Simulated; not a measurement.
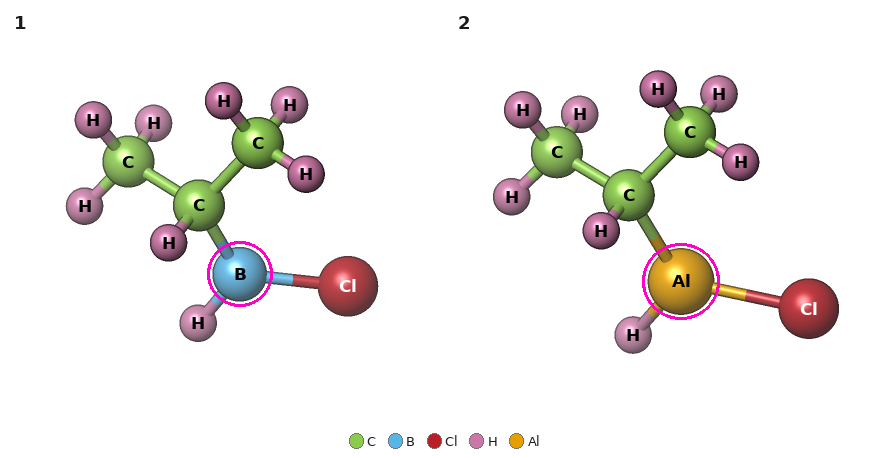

2 molecules with one skeleton, seen from the same side and at one scale; the atom that differs is circled. Each species is neutral and a spin singlet. Computed geometries: PBE0-D4/def2-TZVP optimisations, one conformation each. Properties computed with an electronic-structure code.

One atom differs, called X below: B in panel 1, Al in panel 2. Their formulas are C3H8BCl (`CC(C)BCl`), C3H8AlCl (`C[CH](C)[AlH][Cl]`).

Question: In which is the HOMO energy (Kohn–Sham orbital) higher (ωB97M-V/def2-QZVPP)?

Answer: In panel 2 (X = Al).

Question: In which is the length of X–C larger (PBE0-D4/def2-TZVP)?

Answer: In panel 2 (X = Al).

Give the values. With PBE0-D4/def2-TZVP: length of X–C (Å), length of X–Cl (Å), length of X–H (Å), angle C–X–Cl (°). With ωB97M-V/def2-QZVPP: HOMO energy (Kohn–Sham orbital) (eV), HOMO–LUMO gap (eV). With PBE-D4/def2-TZVPP: dipole moment (D).

```
                            quantity   1 (B)  2 (Al)   2 − 1
                   length of X–C (Å)   1.558   1.959  +0.401
                  length of X–Cl (Å)   1.750   2.107  +0.357
                   length of X–H (Å)   1.195   1.582  +0.387
                    angle C–X–Cl (°)   122.8   119.2    −3.6
HOMO energy (Kohn–Sham orbital) (eV)  −10.47   −9.66   +0.81
                  HOMO–LUMO gap (eV)   11.15    9.87   −1.28
                   dipole moment (D)    1.24    1.81   +0.57
```

Wall-clock times with 13 atoms in the input: PBE-D4/def2-TZVPP single point (2 runs), 2.8 to 3 s each; wB97M-V/def2-QZVPP single point (2 runs), 22 to 23 s each; PBE0-D4/def2-TZVP relaxation (2 runs), 49 to 84 s each. They ran on 4 threads of Arm Neoverse V1 (where recorded). This isn't a like-for-like benchmark. Some hosts were shared, and the program was a development build.
